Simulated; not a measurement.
# Zr3Ti2B10: gaps at several levels of theory, part 2 of 4

Aim: the gap, band edges and levels at named points of Zr3Ti2B10.

DFT PBEsol, scalar-relativistic, plane waves, PAW. Earlier steps stand in the parts before.

**3. Coarse relaxation**

Edit input.yaml of step 2 so:

```diff
@@ -33 +33,6 @@
   eigenvalues: true
+relax:
+  adjacent_minimum: "off"
+  f_tol: 0.05
+  max_steps: 80
+  cell: { stress_tol: 0.5 }
```

Run with:

```console
dft run input.yaml --threads 4 --pin off --max-ram 10240MiB --backend cpu --events-out ev --progress --plain --runs-dir out
```

Standard output:

```text
Warning: RAYON_NUM_THREADS=4 ignored (pool sized by the plan → 4); use --threads N
Engine: dft, x86_64-unknown-linux-gnu
[... 5 set-up lines as earlier in the session ...]
  exchange = pbesol_x
  correlation = pbesol_c
Crystal: 15 atoms, lattice volume = 143.180 Å³
Basis set: ecut = 420 eV, 2805 PW (Γ), exchange–correlation on 64×64×96 points (8 copies of the dense FFT grid, shifted against one another)
Bands: 60, of which v1, the nominal top of the filled ones, is band 45 counted from 1 (44 counted from 0)
Symmetry: 4 space group operations
Space group: C2/m (ITA 12), of the structure as read, at distance tolerance 5.2e-5 Å
k-points: 24 of 64
Non-local potential: Ti, projectors of the file, l = 0: 3, l = 1: 2, l = 2: 3, l = 3: 1
Non-local potential: Zr, projectors of the file, l = 0: 3, l = 1: 2, l = 2: 2, l = 3: 2
Non-local potential: B, projectors of the file, l = 0: 2, l = 1: 2, l = 2: 1
PAW form: soft (Blöchl's): semilocal exchange-correlation on the pseudo side does not see the compensation charge
PAW frozen core: Ti, regenerated for the run's functional, and the local potential with it (the file was generated under x = pbe(κ = 0.804, μ = 0.2195149727645171), c = pbe(β = 0.06672455060314922))
PAW frozen core: Zr, regenerated for the run's functional, and the local potential with it (the file was generated under x = pbe(κ = 0.804, μ = 0.2195149727645171), c = pbe(β = 0.06672455060314922))
PAW frozen core: B, regenerated for the run's functional, and the local potential with it (the file was generated under x = pbe(κ = 0.804, μ = 0.2195149727645171), c = pbe(β = 0.06672455060314922))
PAW one-centre angular grid: Ti, 590 points (default); XC on 64 Gauss nodes
PAW one-centre angular grid: Zr, 590 points (default); XC on 64 Gauss nodes
PAW one-centre angular grid: B, 110 points (default); XC on 64 Gauss nodes
Initial density: superposition of atomic densities (neutral atoms: chi_scale 0, normalization atom), corrected by the library's trained network
Initial wavefunctions: pseudopotential atomic-orbital guess
Functional: x = pbesol(κ = 0.804, μ = 0.12345679012345678), c = pbesol(β = 0.046)
SCF iter   1: F=—  HF=-18876.147271 eV  |F-HF|=—  |Δ(HF+E_count)|=         —  Δρ=7.69e-3  dr2=1.83e-1  ethr=1.77e-3  ⟨swp⟩=5.8  Hψ=5853  notcnv=0  defer=6
preconditioner: auto → Kerker (q_TF=auto, 2.525 Å⁻¹)  [metal: Δε(μ)=0.069 eV  Ē_g=7.748 eV  σ=0.100 eV  W_gap=0.36  n_scr=38 (ndim 8)  ℏωp=21.9 eV  f_vac=0.000  D(μ)=2.00/eV (n_scr^D=6)]
SCF iter   2: F=—  HF=-18876.124788 eV  |F-HF|=—  |Δ(HF+E_count)|=   2.25e-2  Δρ=4.10e-3  dr2=6.22e-2  ethr=2.03e-4  ⟨swp⟩=2.0  Hψ=1807  notcnv=0  defer=97
SCF iter   3: F=—  HF=-18876.114983 eV  |F-HF|=—  |Δ(HF+E_count)|=   9.81e-3  Δρ=4.41e-4  dr2=1.00e-3  ethr=6.91e-5  ⟨swp⟩=2.0  Hψ=1597  notcnv=0  defer=97
SCF iter   4: F=—  HF=-18876.114818 eV  |F-HF|=—  |Δ(HF+E_count)|=   1.65e-4  Δρ=9.84e-5  dr2=5.44e-5  ethr=1.11e-6  ⟨swp⟩=2.0  Hψ=1711  notcnv=0  defer=97
SCF iter   5: F=—  HF=-18876.114822 eV  |F-HF|=—  |Δ(HF+E_count)|=   4.46e-6  Δρ=2.71e-5  dr2=2.83e-6  ethr=6.04e-8  ⟨swp⟩=2.0  Hψ=1744  notcnv=0  defer=166
SCF iter   6: F=—  HF=-18876.114821 eV  |F-HF|=—  |Δ(HF+E_count)|=   6.44e-7  Δρ=8.27e-6  dr2=2.10e-7  ethr=3.14e-9  ⟨swp⟩=2.0  Hψ=2222  notcnv=0  defer=166
SCF iter   7: F=-18876.114821 eV  HF=-18876.114821 eV  |F-HF|=1.30e-9  |Δ(HF+E_count)|=   3.50e-8  Δρ=1.75e-6  dr2=2.47e-9  ethr=1.11e-10  ⟨swp⟩=10.8  Hψ=5660  notcnv=0
SCF 1 converged in 7 iterations: F = -18876.114821 eV  dr2 = 2.47e-9
relax step   1: F+E_penalty+E_count = -18876.11482140 eV  Δ(F+E_penalty+E_count) = +0.000e0 eV  max|allowed force component| = 6.593e-1 eV/Å  Δτ_max = 0.0000 Å  P = -1.620 GPa  Ω = 143.180 Å³  (7 SCF iters, dr2 threshold 1.00e-7 eV, accepted)
Crystal: 15 atoms, lattice volume = 141.095 Å³
Basis set: ecut = 420 eV, 2761 PW (Γ), exchange–correlation on 64×64×96 points (8 copies of the dense FFT grid, shifted against one another)
Initial density: handed on by an earlier stage of this run
Initial wavefunctions: those handed on with the density
iter 1 solved again at ethr=4.80e-4 eV; its pass at ethr=3.10e-3 eV (dr2=4.32e-1 eV) is discarded
SCF iter   1: F=—  HF=-18876.276348 eV  |F-HF|=—  |Δ(HF+E_count)|=         —  Δρ=7.89e-3  dr2=4.32e-1  ethr=4.80e-4  ⟨swp⟩=1.3  Hψ=7815  notcnv=0
preconditioner: auto → Resta (q_TF=auto, 2.531 Å⁻¹)  ε∞=8.9  [insulator: Δε(μ)=0.120 eV  Ē_g=7.853 eV  σ=0.100 eV  W_gap=0.59  n_scr=38 (ndim 8)  ℏωp=22.1 eV  f_vac=0.000  D(μ)=1.43/eV (n_scr^D=2)  ε∞_Penn≈8.9]
SCF iter   2: F=—  HF=-18876.223484 eV  |F-HF|=—  |Δ(HF+E_count)|=   5.29e-2  Δρ=4.09e-3  dr2=1.10e-1  ethr=4.80e-4  ⟨swp⟩=1.0  Hψ=1450  notcnv=0
SCF iter   3: F=—  HF=-18876.203799 eV  |F-HF|=—  |Δ(HF+E_count)|=   1.97e-2  Δρ=4.19e-4  dr2=3.25e-4  ethr=1.22e-4  ⟨swp⟩=2.0  Hψ=1759  notcnv=0
SCF iter   4: F=—  HF=-18876.203658 eV  |F-HF|=—  |Δ(HF+E_count)|=   1.41e-4  Δρ=7.73e-5  dr2=1.16e-5  ethr=3.61e-7  ⟨swp⟩=2.0  Hψ=2011  notcnv=0
iter 5 did not close the SCF: its close was put off for the readings that it lacked (scf_convergence_deferred on its scf_iter line)
SCF iter   5: F=-18876.203656 eV  HF=-18876.203656 eV  |F-HF|=2.91e-7  |Δ(HF+E_count)|=   1.77e-6  Δρ=1.54e-5  dr2=3.35e-7  ethr=1.29e-8  ⟨swp⟩=2.7  Hψ=2418  notcnv=0
SCF iter   6: F=-18876.203656 eV  HF=-18876.203656 eV  |F-HF|=6.32e-9  |Δ(HF+E_count)|=   9.10e-8  Δρ=3.12e-6  dr2=1.00e-8  ethr=3.72e-10  ⟨swp⟩=5.4  Hψ=5443  notcnv=0
SCF 2 converged in 6 iterations: F = -18876.203656 eV  dr2 = 1.00e-8
relax step   2: F+E_penalty+E_count = -18876.20365617 eV  Δ(F+E_penalty+E_count) = -8.883e-2 eV  max|allowed force component| = 1.012e0 eV/Å  Δτ_max = 0.0604 Å  P = +1.287 GPa  Ω = 141.095 Å³  energy of the carried Pulay correction = +2.588e-3 eV  (6 SCF iters, dr2 threshold 1.50e-6 eV, accepted)
Crystal: 15 atoms, lattice volume = 141.585 Å³
Basis set: ecut = 420 eV, 2775 PW (Γ), exchange–correlation on 64×64×96 points (8 copies of the dense FFT grid, shifted against one another)
iter 1 solved again at ethr=9.33e-5 eV; its pass at ethr=3.10e-3 eV (dr2=8.40e-2 eV) is discarded
SCF iter   1: F=—  HF=-18876.273234 eV  |F-HF|=—  |Δ(HF+E_count)|=         —  Δρ=3.51e-3  dr2=8.54e-2  ethr=9.33e-5  ⟨swp⟩=1.4  Hψ=6383  notcnv=0
preconditioner: auto → Kerker (q_TF=auto, 2.530 Å⁻¹)  [metal: Δε(μ)=0.013 eV  Ē_g=7.844 eV  σ=0.100 eV  W_gap=0.07  n_scr=38 (ndim 8)  ℏωp=22.1 eV  f_vac=0.000  D(μ)=1.87/eV (n_scr^D=6)]
SCF iter   2: F=—  HF=-18876.265460 eV  |F-HF|=—  |Δ(HF+E_count)|=   7.77e-3  Δρ=2.15e-3  dr2=3.89e-2  ethr=9.33e-5  ⟨swp⟩=1.0  Hψ=1440  notcnv=0
SCF iter   3: F=—  HF=-18876.258926 eV  |F-HF|=—  |Δ(HF+E_count)|=   6.53e-3  Δρ=3.73e-4  dr2=5.35e-4  ethr=4.32e-5  ⟨swp⟩=2.0  Hψ=1708  notcnv=0
SCF iter   4: F=—  HF=-18876.258780 eV  |F-HF|=—  |Δ(HF+E_count)|=   1.46e-4  Δρ=7.89e-5  dr2=1.12e-5  ethr=5.94e-7  ⟨swp⟩=2.0  Hψ=1857  notcnv=0
iter 5 did not close the SCF: its close was put off for the readings that it lacked (scf_convergence_deferred on its scf_iter line)
SCF iter   5: F=-18876.258777 eV  HF=-18876.258777 eV  |F-HF|=2.39e-7  |Δ(HF+E_count)|=   3.07e-6  Δρ=1.82e-5  dr2=4.12e-7  ethr=1.24e-8  ⟨swp⟩=2.0  Hψ=2381  notcnv=0
SCF iter   6: F=-18876.258777 eV  HF=-18876.258777 eV  |F-HF|=2.84e-8  |Δ(HF+E_count)|=   1.20e-7  Δρ=4.23e-6  dr2=3.78e-8  ethr=4.58e-10  ⟨swp⟩=4.5  Hψ=5161  notcnv=0
the search or the solves at the SCF's close seem to have found levels that the self-consistency loop had missed (the run counts 1). By its estimate they hold under 1e-12 electrons; where the run keeps them, the occupations were computed again with them
SCF 3 converged in 6 iterations: F = -18876.258777 eV  dr2 = 3.78e-8
relax step   3: F+E_penalty+E_count = -18876.25877693 eV  Δ(F+E_penalty+E_count) = -5.512e-2 eV  max|allowed force component| = 2.138e-1 eV/Å  Δτ_max = 0.0382 Å  P = +0.381 GPa  Ω = 141.585 Å³  energy of the carried Pulay correction = +1.976e-3 eV  (6 SCF iters, dr2 threshold 1.50e-6 eV, accepted)
Crystal: 15 atoms, lattice volume = 141.842 Å³
Basis set: ecut = 420 eV, 2783 PW (Γ), exchange–correlation on 64×64×96 points (8 copies of the dense FFT grid, shifted against one another)
iter 1 solved again at ethr=1.22e-5 eV; its pass at ethr=3.10e-3 eV (dr2=1.10e-2 eV) is discarded
SCF iter   1: F=—  HF=-18876.268828 eV  |F-HF|=—  |Δ(HF+E_count)|=         —  Δρ=2.08e-3  dr2=1.10e-2  ethr=1.22e-5  ⟨swp⟩=1.7  Hψ=5168  notcnv=0
preconditioner: auto → Kerker (q_TF=auto, 2.529 Å⁻¹)  [metal: Δε(μ)=0.077 eV  Ē_g=7.823 eV  σ=0.100 eV  W_gap=0.37  n_scr=38 (ndim 8)  ℏωp=22.0 eV  f_vac=0.000  D(μ)=1.86/eV (n_scr^D=6)]
SCF iter   2: F=—  HF=-18876.266897 eV  |F-HF|=—  |Δ(HF+E_count)|=   1.93e-3  Δρ=1.22e-3  dr2=4.18e-3  ethr=1.22e-5  ⟨swp⟩=1.0  Hψ=1440  notcnv=0
SCF iter   3: F=—  HF=-18876.265715 eV  |F-HF|=—  |Δ(HF+E_count)|=   1.18e-3  Δρ=9.94e-5  dr2=2.80e-5  ethr=4.64e-6  ⟨swp⟩=2.0  Hψ=1927  notcnv=0
SCF iter   4: F=—  HF=-18876.265707 eV  |F-HF|=—  |Δ(HF+E_count)|=   7.36e-6  Δρ=2.50e-5  dr2=2.34e-6  ethr=3.11e-8  ⟨swp⟩=2.2  Hψ=1968  notcnv=0
iter 5 did not close the SCF: its close was put off for the readings that it lacked (scf_convergence_deferred on its scf_iter line)
SCF iter   5: F=-18876.265707 eV  HF=-18876.265707 eV  |F-HF|=9.96e-8  |Δ(HF+E_count)|=   4.55e-7  Δρ=5.85e-6  dr2=1.16e-7  ethr=2.60e-9  ⟨swp⟩=2.5  Hψ=2150  notcnv=0
SCF iter   6: F=-18876.265707 eV  HF=-18876.265707 eV  |F-HF|=6.65e-9  |Δ(HF+E_count)|=   2.06e-8  Δρ=1.61e-6  dr2=8.01e-9  ethr=1.29e-10  ⟨swp⟩=3.5  Hψ=4807  notcnv=0
SCF 4 converged in 6 iterations: F = -18876.265707 eV  dr2 = 8.01e-9
relax step   4: F+E_penalty+E_count = -18876.26570700 eV  Δ(F+E_penalty+E_count) = -6.930e-3 eV  max|allowed force component| = 3.644e-2 eV/Å  Δτ_max = 0.0106 Å  P = -0.097 GPa  Ω = 141.842 Å³  energy of the carried Pulay correction = +1.656e-3 eV  (6 SCF iters, dr2 threshold 1.50e-6 eV, accepted)
Initial wavefunctions: pseudopotential atomic-orbital guess (no wavefunctions were taken with the density)
iter 1 solved again at ethr=1.10e-8 eV; its pass at ethr=3.10e-3 eV (dr2=9.94e-6 eV) is discarded
SCF iter   1: F=—  HF=-18876.264337 eV  |F-HF|=—  |Δ(HF+E_count)|=         —  Δρ=4.82e-5  dr2=2.72e-7  ethr=1.10e-8  ⟨swp⟩=3.2  Hψ=9919  notcnv=0
preconditioner: auto → Kerker (q_TF=auto, 2.529 Å⁻¹)  [metal: Δε(μ)=0.078 eV  Ē_g=7.827 eV  σ=0.100 eV  W_gap=0.38  n_scr=38 (ndim 8)  ℏωp=22.0 eV  f_vac=0.000  D(μ)=1.86/eV (n_scr^D=6)]
SCF iter   2: F=—  HF=-18876.264333 eV  |F-HF|=—  |Δ(HF+E_count)|=   4.57e-6  Δρ=2.54e-5  dr2=8.25e-8  ethr=3.02e-10  ⟨swp⟩=1.4  Hψ=1451  notcnv=0
iter 3 did not close the SCF: its close was put off for the readings that it lacked (scf_convergence_deferred on its scf_iter line)
SCF iter   3: F=-18876.264333 eV  HF=-18876.264333 eV  |F-HF|=6.04e-10  |Δ(HF+E_count)|=   2.36e-7  Δρ=7.03e-7  dr2=8.35e-10  ethr=9.17e-11  ⟨swp⟩=2.1  Hψ=2042  notcnv=0
iter 4 did not close the SCF: its close was put off for the readings that it lacked (scf_convergence_deferred on its scf_iter line)
SCF iter   4: F=-18876.264333 eV  HF=-18876.264333 eV  |F-HF|=5.82e-11  |Δ(HF+E_count)|=  5.82e-11  Δρ=1.30e-7  dr2=6.86e-11  ethr=1.00e-12  ⟨swp⟩=1.7  Hψ=1607  notcnv=0
iter 5 did not close the SCF: its close was put off for the readings that it lacked (scf_convergence_deferred on its scf_iter line)
SCF iter   5: F=-18876.264333 eV  HF=-18876.264333 eV  |F-HF|=7.28e-12  |Δ(HF+E_count)|=  1.09e-11  Δρ=3.97e-8  dr2=5.75e-12  ethr=1.00e-12  ⟨swp⟩=1.0  Hψ=1440  notcnv=0
iter 6 did not close the SCF: its close was put off for the readings that it lacked (scf_convergence_deferred on its scf_iter line)
SCF iter   6: F=-18876.264333 eV  HF=-18876.264333 eV  |F-HF|=0.00e0  |Δ(HF+E_count)|=  7.28e-12  Δρ=1.15e-8  dr2=3.84e-13  ethr=1.00e-12  ⟨swp⟩=1.0  Hψ=1440  notcnv=0
SCF iter   7: F=-18876.264333 eV  HF=-18876.264333 eV  |F-HF|=3.64e-12  |Δ(HF+E_count)|=  3.64e-12  Δρ=3.05e-9  dr2=1.88e-14  ethr=1.00e-12  ⟨swp⟩=2.7  Hψ=3541  notcnv=0
SCF 5 converged in 7 iterations: F = -18876.264333 eV  dr2 = 1.88e-14
relax step   5: F+E_penalty+E_count = -18876.26433275 eV  Δ(F+E_penalty+E_count) = +1.374e-3 eV  max|allowed force component| = 3.650e-2 eV/Å  Δτ_max = 0.0000 Å  P = -0.111 GPa  Ω = 141.842 Å³  stress off target by 3.20e-1 GPa  SCF on the basis re-selected at this cell (its energy is not comparable with the rows above)  (7 SCF iters)
basis re-selected at this cell: Δ(F+E_penalty+E_count) = +1.374e-3 eV, ΔP = -0.015 GPa vs the last step (what re-selecting the basis moved, of the pressure what is left beyond the Pulay correction that the steps carried, after the strain that the cell walked since its last selection, with what the two solves' SCF thresholds leave and, on support functions, any second-order correction that the steps lacked; it is no measure of the basis error at this ecutwfc). This SCF's stress stands 3.20e-1 GPa from its target on what of the cell is left free (relax.cell.stress_tol is 5.00e-1 GPa) and its largest allowed force component is 3.65e-2 eV/Å (relax.f_tol is 5.00e-2 eV/Å): within both
SCF converged after 7 iterations
Free energy (F): -18876.264333 eV
Harris-Foulkes:  -18876.264333 eV  (|F-HF|=3.64e-12)
Internal energy: -18876.255047 eV  (E = F + TS)
E sigma→0 (E₀):  -18876.259690 eV
Entropy (-TS):   -0.009286 eV (-0.619 meV/atom)
Fermi energy:    15.698033 eV
--- Per-component energies (eV) ---
  E_band       = -246.134323
  E_kinetic    = 2062.105724
  E_local      = -3249.111755  (includes V_loc(G=0)·N_el)
  E_nonlocal   = 367.644943
  E_hartree    = 1201.439106
  E_xc         = -1012.713499
  E_vxc        = -1219.012046  (∫ρ·V_xc dr)
  E_paw        = -11498.698870  (= ΣΔE_a)
  E_vpaw       = -610.639659  (= ΣTr[D̂ρ^β])
  E_aug_tail   = 0.000259  (compensation charges beyond the density's cutoff)
  E_ewald      = -6747.843995
  E_core_change = 0.923039  (= ΣΔE_core)
  E_smearing   = -0.009286  (= −TS)
  E_closure    = -0.000000  (closes the sum)
  Σ components = -18876.264333   (vs F -18876.264333, Δ=0.00e0)
--- Forces (eV/Å), atoms counted from 1 ---
  atom   1  Ti     0.00748909     0.00000000     0.00145849
  atom   2  Ti    -0.00748909    -0.00000000    -0.00145849
  atom   3  Zr     0.00497752     0.00000000    -0.01128725
  atom   4  Zr    -0.00000000     0.00000000     0.00000000
  atom   5  Zr    -0.00497752    -0.00000000     0.01128725
  atom   6  B      0.00000000     0.03650196     0.00000000
  atom   7  B     -0.00862972     0.00365087    -0.00838797
  atom   8  B     -0.01883087    -0.03272122    -0.00874684
  atom   9  B      0.01883087    -0.03272122     0.00874684
  atom  10  B      0.00862972     0.00365087     0.00838797
  atom  11  B      0.00862972    -0.00365087     0.00838797
  atom  12  B     -0.00000000    -0.03650196    -0.00000000
  atom  13  B     -0.00862972    -0.00365087    -0.00838797
  atom  14  B     -0.01883087     0.03272122    -0.00874684
  atom  15  B      0.01883087     0.03272122     0.00874684
  max |Σ_I F_I| component: 1.73e-18 eV/Å
--- Stress (GPa, compression-positive) ---
       -0.319659       0.000000       0.002979
        0.000000       0.065290      -0.000000
        0.002979      -0.000000      -0.079320
  P = ⅓ Tr σ = -0.1112 GPa (-1.112 kbar)
--- Band table (eV; the first three rows and the last of 24) ---
  k-point 0: bands = ["-41.2047", "-41.1799", "-32.5682", "-32.4779", "-32.4426", "-17.7259", "-17.7025", "-17.6269", "-17.5450", "-17.5188", "-17.4698", "-11.0969", "-11.0072", "-10.9274", "-10.8964", "-10.8534", "-10.7561", "-10.7084", "-10.5215", "-10.3696", "2.6266", "4.9941", "5.1259", "6.1397", "6.3821", "7.6560", "7.9781", "9.5077", "9.6115", "10.1694", "10.4939", "10.6976", "10.8698", "12.0460", "12.0946", "12.4332", "12.5243", "12.8229", "13.0095", "13.0116", "13.2200", "13.3890", "13.4762", "14.4601", "14.4774", "16.0032", "16.1089", "17.7069", "17.9479", "17.9970", "18.3502", "18.5454", "18.9498", "19.0727", "19.6805", "19.8099", "19.9043", "20.1197", "20.3619", "20.6787"]
  k-point 1: bands = ["-41.2047", "-41.1799", "-32.5683", "-32.4779", "-32.4426", "-17.7259", "-17.7025", "-17.6269", "-17.5459", "-17.5179", "-17.4698", "-11.0964", "-11.0096", "-10.9186", "-10.8960", "-10.8550", "-10.7541", "-10.7093", "-10.5295", "-10.3692", "2.8153", "4.1423", "5.8628", "5.9583", "6.8821", "7.2910", "8.2770", "8.5767", "9.9430", "10.0333", "10.6044", "10.9180", "11.5028", "11.7800", "12.1960", "12.4524", "12.5165", "12.6427", "12.7963", "13.0391", "13.0419", "13.4452", "13.6713", "13.7828", "15.0272", "15.6557", "17.1684", "17.6525", "17.9387", "18.0108", "18.3415", "18.3917", "18.4314", "19.0953", "19.4863", "19.6138", "19.8159", "20.0268", "20.0930", "20.5440"]
  k-point 2: bands = ["-41.2047", "-41.1799", "-32.5684", "-32.4779", "-32.4425", "-17.7259", "-17.7025", "-17.6269", "-17.5468", "-17.5170", "-17.4698", "-11.0959", "-11.0117", "-10.9094", "-10.8953", "-10.8573", "-10.7522", "-10.7103", "-10.5378", "-10.3688", "3.3052", "3.3981", "5.7370", "6.6399", "6.7933", "7.5723", "7.7621", "8.4360", "9.8141", "9.8386", "10.9950", "11.5187", "11.5547", "11.8606", "12.0377", "12.3568", "12.4414", "12.5630", "12.5735", "13.0333", "13.1265", "13.1626", "13.6426", "14.1832", "14.3604", "16.7009", "17.1873", "17.6752", "17.7090", "17.9302", "18.3414", "18.3492", "18.6416", "18.8012", "19.2393", "19.6803", "19.7223", "20.0745", "20.0801", "20.0930"]
  k-point 23: bands = ["-41.2010", "-41.1834", "-32.5451", "-32.4778", "-32.4638", "-17.7630", "-17.6750", "-17.6367", "-17.5515", "-17.5136", "-17.4657", "-11.2287", "-11.1648", "-10.9312", "-10.8959", "-10.7927", "-10.7168", "-10.7036", "-10.5031", "-10.3385", "4.5621", "5.3301", "5.3471", "6.8118", "7.1039", "7.3106", "7.4353", "8.4201", "9.4978", "9.6221", "9.8695", "10.0763", "10.6074", "10.6599", "11.9044", "12.1620", "12.4415", "12.7248", "13.7533", "13.8766", "14.1116", "14.1271", "14.8142", "14.8523", "15.6917", "15.6933", "16.1482", "16.1909", "16.2420", "16.5099", "16.7562", "16.9758", "17.5823", "17.6827", "18.7485", "18.7894", "19.2881", "19.4780", "19.5449", "19.8094"]
--- Relaxed structure (4 steps of the walk, 4 accepted, 1 SCFs on fresh bases) ---
  F+E_penalty+E_count = -18876.26433275 eV   max|allowed force component| = 3.650e-2 eV/Å   (the final SCF, on the basis selected at the relaxed cell)
  cell:  # Å, volume = 141.8420 Å³
    - [1.555322164189081, -2.691585160406008, 3.395503257872323]
    - [1.555322164189081, 2.691585160406008, 3.395503257872323]
    - [-6.2075220113518785, 5.250575485887184e-18, 3.389327174893892]
  atoms:
    - { symbol: Ti, position: [0.19853089935786875, 0.19853089935786875, 0.6016629072019356] }
    - { symbol: Ti, position: [0.6014691006421313, 0.6014691006421313, 0.7983370927980646] }
    - { symbol: Zr, position: [0.001352510361517931, 0.001352510361517931, -0.003064663581188701] }
    - { symbol: Zr, position: [0.4000000000000001, 0.4000000000000001, 0.20000000000000007] }
    - { symbol: Zr, position: [0.7986474896384822, 0.7986474896384822, 0.4030646635811888] }
    - { symbol: B, position: [0.06885504831869382, 0.7311449516813061, 0.7] }
    - { symbol: B, position: [0.46591451465804756, 0.13353641360268242, 0.8934895245130589] }
    - { symbol: B, position: [0.8648775262829715, 0.5337260081028802, 0.095611785213978] }
    - { symbol: B, position: [0.2662739918971198, 0.9351224737170285, 0.30438821478602207] }
    - { symbol: B, position: [0.6664635863973176, 0.33408548534195237, 0.5065104754869413] }
    - { symbol: B, position: [0.33408548534195237, 0.6664635863973176, 0.5065104754869413] }
    - { symbol: B, position: [0.7311449516813061, 0.06885504831869382, 0.7] }
    - { symbol: B, position: [0.13353641360268242, 0.46591451465804756, 0.8934895245130589] }
    - { symbol: B, position: [0.5337260081028802, 0.8648775262829715, 0.095611785213978] }
    - { symbol: B, position: [0.9351224737170285, 0.2662739918971198, 0.30438821478602207] }
```

It took 10 s on 4 threads of Intel Xeon 6975P-C (Granite Rapids), shared host; peak memory 0.71 GiB.

The steps of the relaxation:

| step | E - E(step 1) (eV/cell) | largest force component (eV/Å) | pressure (GPa) | volume (Å³) |
| --- | --- | --- | --- | --- |
| 1 | 0.0000 | 0.6593 | -1.62 | 143.18 |
| 2 | -0.0888 | 1.0116 | 1.29 | 141.09 |
| 3 | -0.1440 | 0.2138 | 0.38 | 141.58 |
| 4 | -0.1509 | 0.0364 | -0.10 | 141.84 |
| 5 | -0.1495 | 0.0365 | -0.11 | 141.84 |

Step 1 is the start. Step 5 repeats the geometry before it on a plane-wave basis chosen anew for that cell, so its energy need not be comparable with the rows above.

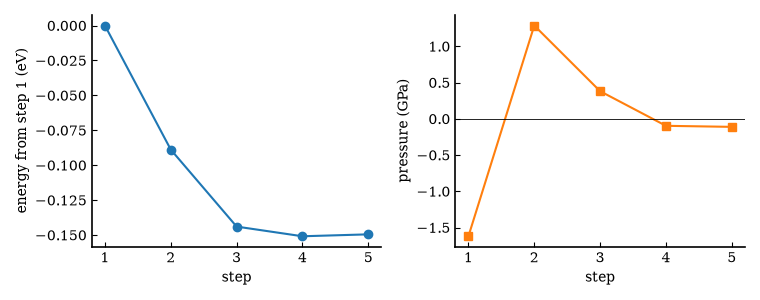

Energy and pressure along the relaxation.

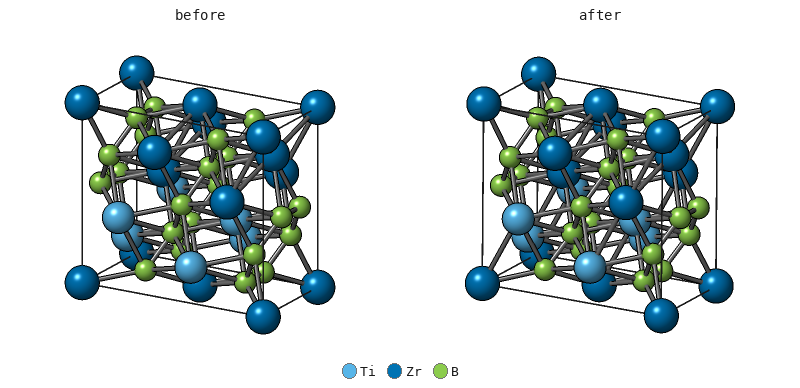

The structure before (left) and after (right) the relaxation, drawn at the same scale.

Lengths and angles in the start's conventional setting:

|  | before | after | change |
| --- | --- | --- | --- |
| a (Å) | 7.563 | 7.470 | -1.2 % |
| b (Å) | 5.362 | 5.383 | +0.4 % |
| c (Å) | 7.088 | 7.073 | -0.2 % |
| β (°) | 94.97 | 94.02 | -1.0 % |
| volume (Å³/atom) | 9.55 | 9.46 | -0.9 % |
| shortest distance (Å) | 1.787 | 1.755 | -1.8 % |
| space group (0.01 Å) | C2/m | C2/m | same |

Forces and stress were held to the start's 4 operations: a distortion of lower symmetry was not tested.

(Continued in part 3 of 4.)
